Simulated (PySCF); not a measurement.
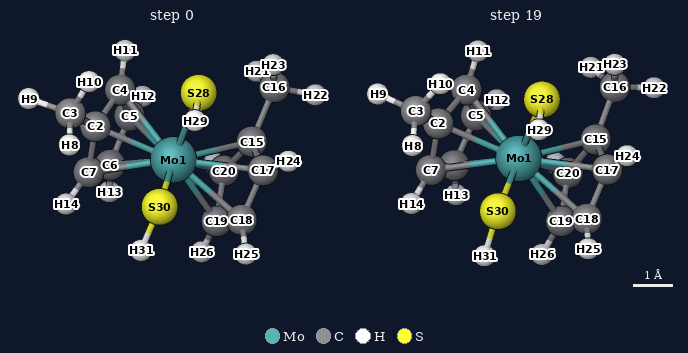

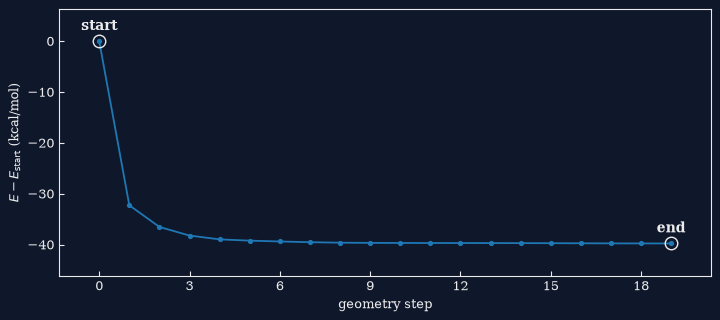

First and last geometry of a relaxation of C12H16MoS2, with the history of the run. A ball-and-stick model, seen at a tilt.

The start comes from GFN2-xTB. Its atoms were then displaced at random by about 0.03 Å.

Method: PBE0-D3(BJ)/def2-SVP geometry optimisation, gas phase in PySCF 2.14.0, density-fitted response routines. 

> Read the history and describe the run.

It converged. The atom that moves furthest after the best rigid fit is an H atom (0.33 Å). Largest moves by element: H 0.33 Å, S 0.21 Å, C 0.14 Å, Mo 0.11 Å. Among the contacts that change: C–Mo 2.395 → 2.242 Å, Mo–S 2.333 → 2.452 Å, C–C 1.509 → 1.408 Å, C–Mo 2.427 → 2.333 Å. Among the angles between lasting bonds that change: Mo–C–H 132.7° → 121.0°, Mo–C–H 129.8° → 120.8°, H–C–H 117.1° → 108.3°. Over 19 geometry steps the energy falls by 39.8 kcal/mol. The run took 12 min on 2 threads of Intel(R) Xeon(R) 6975P-C, on a shared host.
